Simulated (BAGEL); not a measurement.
**Si3H7 (SMILES [SiH3][SiH][SiH3]): ROHF/cc-pVDZ (density fitting with qzvpp-jkfit)**

Aim: the energy change on altering one bond length of Si3H7 at ROHF/cc-pVDZ (density fitting with qzvpp-jkfit), from 2 runs. 

Program for the calculation: BAGEL 1.2.2.

## Step 1: The system as given

Si3H7 has 10 atoms, charge 0, and is taken as a doublet. As SMILES, `[SiH3][SiH][SiH3]`. The coordinates come from a PBE0-D4/def2-TZVP relaxation.

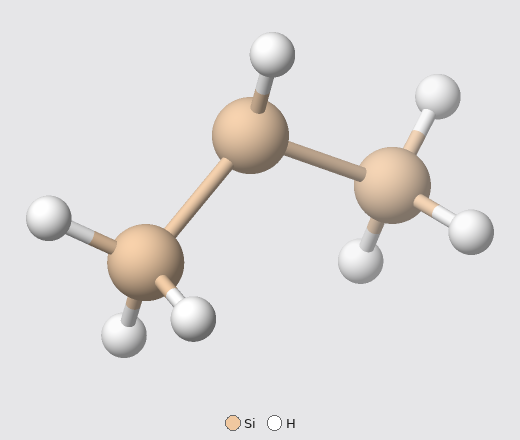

The structure, seen from a chosen angle (silicon light orange, hydrogen white).

## Step 2: A single-point energy at ROHF/cc-pVDZ (density fitting with qzvpp-jkfit)

hf.json

```json
{ "bagel" : [

{
  "title" : "molecule",
  "basis" : "cc-pvdz.json",
  "df_basis" : "qzvpp-jkfit",
  "angstrom" : true,
  "geometry" : [
    { "atom" : "Si", "xyz" : [   -1.326900,    0.854900,   -1.209200 ] },
    { "atom" : "Si", "xyz" : [    0.719400,   -0.131600,   -0.719600 ] },
    { "atom" : "Si", "xyz" : [    1.000400,   -1.003300,    1.416100 ] },
    { "atom" : "H", "xyz" : [   -2.411900,   -0.065200,   -0.777100 ] },
    { "atom" : "H", "xyz" : [   -1.443700,    1.089800,   -2.673000 ] },
    { "atom" : "H", "xyz" : [   -1.505500,    2.157900,   -0.508900 ] },
    { "atom" : "H", "xyz" : [    1.885800,    0.672200,   -1.184600 ] },
    { "atom" : "H", "xyz" : [   -0.178100,   -1.849500,    1.741300 ] },
    { "atom" : "H", "xyz" : [    1.115000,    0.064100,    2.449300 ] },
    { "atom" : "H", "xyz" : [    2.228500,   -1.840300,    1.468800 ] }
  ]
},
{ "title" : "rohf", "nopen" : 1 },
{ "title" : "print", "file" : "orbitals.molden", "orbitals" : true }

]}
```

The basis set cc-pVDZ is read from a file made from the Basis Set Exchange's data (not shown).

Command:

```bash
$ BAGEL_NUM_THREADS=1 BAGEL hf.json > hf.out
```

Output:

```text
* using 1 threads per process

  ===============================================================
  ===============================================================

  *** Geometry ***

  { "atom" : "Si", "xyz" : [     -2.507478,      1.615527,     -2.285057 ] },
  { "atom" : "Si", "xyz" : [      1.359469,     -0.248688,     -1.359847 ] },
  { "atom" : "Si", "xyz" : [      1.890482,     -1.895962,      2.676041 ] },
  { "atom" : "H", "xyz" : [     -4.557830,     -0.123210,     -1.468506 ] },
  { "atom" : "H", "xyz" : [     -2.728198,      2.059424,     -5.051238 ] },
  { "atom" : "H", "xyz" : [     -2.844983,      4.077840,     -0.961682 ] },
  { "atom" : "H", "xyz" : [      3.563646,      1.270274,     -2.238570 ] },
  { "atom" : "H", "xyz" : [     -0.336560,     -3.495048,      3.290580 ] },
  { "atom" : "H", "xyz" : [      2.107045,      0.121131,      4.628506 ] },
  { "atom" : "H", "xyz" : [      4.211255,     -3.477663,      2.775630 ] },

  Number of auxiliary basis functions:      510

  Since a DF basis is specified, we compute 2- and 3-index integrals:
    o Being stored without compression. Storage requirement is 0.032 GB

  Number of basis functions:       89
  Number of electrons      :       49

    * METHOD: MOLECULE                             0.23

  *** Open-shell HF ***

  === Nuclear Repulsion ===
   181.6728796347

      * DIIS with orbital gradients will be used.

  === ROHF iteration (cc-pvdz.json) ===
      0       -870.73270675          0.01578968           0.16
      1       -870.81245633          0.00558717           0.16
      2       -870.82150377          0.00203358           0.16
      3       -870.82312016          0.00070176           0.16
      4       -870.82338427          0.00026890           0.15
      5       -870.82345118          0.00006654           0.15
      6       -870.82349277          0.00001614           0.15
      7       -870.82350378          0.00000424           0.15
      8       -870.82350646          0.00000168           0.15
      9       -870.82350674          0.00000058           0.15
     10       -870.82350687          0.00000020           0.15
     11       -870.82350689          0.00000007           0.15
     12       -870.82350689          0.00000003           0.16
     13       -870.82350689          0.00000001           0.16
    * SCF iteration converged.

    * S^2 (ROHF) is 0.7500

    * Permanent dipole moment:
           (   -0.016416,     0.007226,     0.019841) a.u.

    * METHOD: ROHF                                 2.31

    * METHOD: PRINT                                0.01

  ===============================================================
```

Run time: 2.7 s. Hardware: 1 thread of Arm Neoverse V2, shared host; peak memory 0.13 GiB.

## Step 3: The distorted shape, same level

hf.json

```json
{ "bagel": [

{
  "title": "molecule",
  "basis": "cc-pvdz.json",
  "df_basis": "qzvpp-jkfit",
  "angstrom": "true",
  "geometry": [
    { "atom": "Si", "xyz": [      -0.973336,       1.108770,      -1.306764 ] },
    { "atom": "Si", "xyz": [       1.072964,       0.122270,      -0.817164 ] },
    { "atom": "Si", "xyz": [       1.353964,      -0.749430,       1.318536 ] },
    { "atom": "H", "xyz": [      -2.058336,       0.188670,      -0.874664 ] },
    { "atom": "H", "xyz": [      -1.090136,       1.343670,      -2.770564 ] },
    { "atom": "H", "xyz": [      -1.151936,       2.411770,      -0.606464 ] },
    { "atom": "H", "xyz": [       2.239364,       0.926070,      -1.282164 ] },
    { "atom": "H", "xyz": [      -0.178100,      -1.849500,       1.741300 ] },
    { "atom": "H", "xyz": [       1.468564,       0.317970,       2.351736 ] },
    { "atom": "H", "xyz": [       2.582064,      -1.586430,       1.371236 ] }
  ]
},

{
  "title": "rohf",
  "nopen": 1
},

{
  "title": "print",
  "file": "orbitals.molden",
  "orbitals": "true"
}

]}
```

The basis set cc-pVDZ is read from a file made from the Basis Set Exchange's data (not shown).

Command:

```bash
$ BAGEL_NUM_THREADS=1 BAGEL hf.json > hf.out
```

Output:

```text
* using 1 threads per process

  ===============================================================
  ===============================================================

  *** Geometry ***

  { "atom" : "Si", "xyz" : [     -1.839338,      2.095272,     -2.469426 ] },
  { "atom" : "Si", "xyz" : [      2.027608,      0.231057,     -1.544216 ] },
  { "atom" : "Si", "xyz" : [      2.558621,     -1.416217,      2.491672 ] },
  { "atom" : "H", "xyz" : [     -3.889691,      0.356535,     -1.652875 ] },
  { "atom" : "H", "xyz" : [     -2.060058,      2.539168,     -5.235607 ] },
  { "atom" : "H", "xyz" : [     -2.176844,      4.557585,     -1.146051 ] },
  { "atom" : "H", "xyz" : [      4.231785,      1.750019,     -2.422939 ] },
  { "atom" : "H", "xyz" : [     -0.336560,     -3.495048,      3.290580 ] },
  { "atom" : "H", "xyz" : [      2.775184,      0.600876,      4.444137 ] },
  { "atom" : "H", "xyz" : [      4.879394,     -2.997918,      2.591260 ] },

  Number of auxiliary basis functions:      510

  Since a DF basis is specified, we compute 2- and 3-index integrals:
    o Being stored without compression. Storage requirement is 0.032 GB

  Number of basis functions:       89
  Number of electrons      :       49

    * METHOD: MOLECULE                             0.23

  *** Open-shell HF ***

  === Nuclear Repulsion ===
   180.1568570339

      * DIIS with orbital gradients will be used.

  === ROHF iteration (cc-pvdz.json) ===
      0       -870.69276610          0.01569375           0.16
      1       -870.77295484          0.00556411           0.16
      2       -870.78219904          0.00202483           0.16
      3       -870.78384779          0.00072523           0.16
      4       -870.78412980          0.00027781           0.16
      5       -870.78420355          0.00006966           0.16
      6       -870.78424787          0.00002039           0.16
      7       -870.78425844          0.00000566           0.16
      8       -870.78426150          0.00000198           0.16
      9       -870.78426206          0.00000069           0.16
     10       -870.78426224          0.00000023           0.16
     11       -870.78426226          0.00000009           0.16
     12       -870.78426226          0.00000003           0.16
     13       -870.78426226          0.00000001           0.16
    * SCF iteration converged.

    * S^2 (ROHF) is 0.7500

    * Permanent dipole moment:
           (   -0.227999,    -0.201182,     0.148860) a.u.

    * METHOD: ROHF                                 2.37

    * METHOD: PRINT                                0.01

  ===============================================================
```

Wall time 2.8 s (1 thread of Arm Neoverse V2, shared host); peak memory 0.13 GiB.

## Step 4: Outcome

At ROHF/cc-pVDZ (density fitting with qzvpp-jkfit):

| quantity | value |
| --- | --- |
| first shape: total energy | -870.82351 Eh |
| first shape: dipole moment | 0.07 D |
| first shape: ⟨S²⟩ | 0.750 |
| distorted shape: total energy | -870.78426 Eh |
| distorted shape: dipole moment | 0.86 D |
| distorted shape: ⟨S²⟩ | 0.750 |
| energy change with the Si3–H8 bond stretched from 1.487 to 1.933 Å | 1.068 eV |

With the Si3–H8 bond stretched from 1.487 to 1.933 Å the energy rises by 1.07 eV (25 kcal/mol). The first shape isn't relaxed at this level, so the change isn't measured from a minimum.
